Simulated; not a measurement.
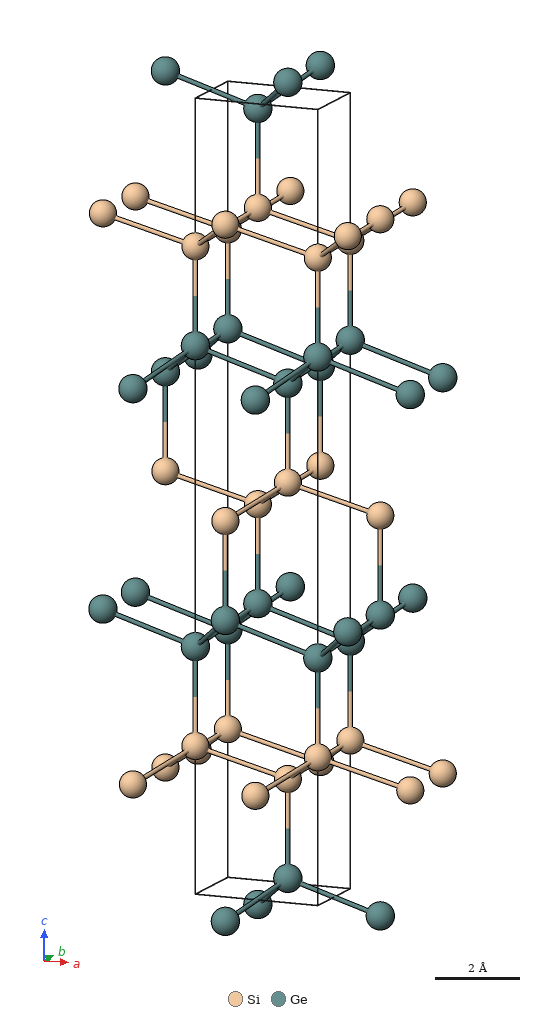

Ball-and-stick representation of a periodic structure, projected slightly off an axis. The outline marks the conventional unit cell. Bonded neighbours in the next cells are drawn too.

SiGe, space group R-3m (No. 166), a = 3.93 Å, b = 3.93 Å, c = 19.23 Å, α = 90.00°, β = 90.00°, γ = 120.00°.

Results below were computed with difference of finished runs, DFT, HSE06, plane waves, PAW; the settings were a basis cut at 420 eV.

What does the calculation say: metal or gapped?

Answer. A semiconductor at this level, with a gap of 0.95 eV.

The cell started as a structure type filled with these elements by a generator (whether the compound takes this form wasn't checked). Earlier steps of the study, as a rule a relaxation of our own, may have changed the cell and positions, so they can lie some per cent off the listed ones. A calculation with the program used it as input.
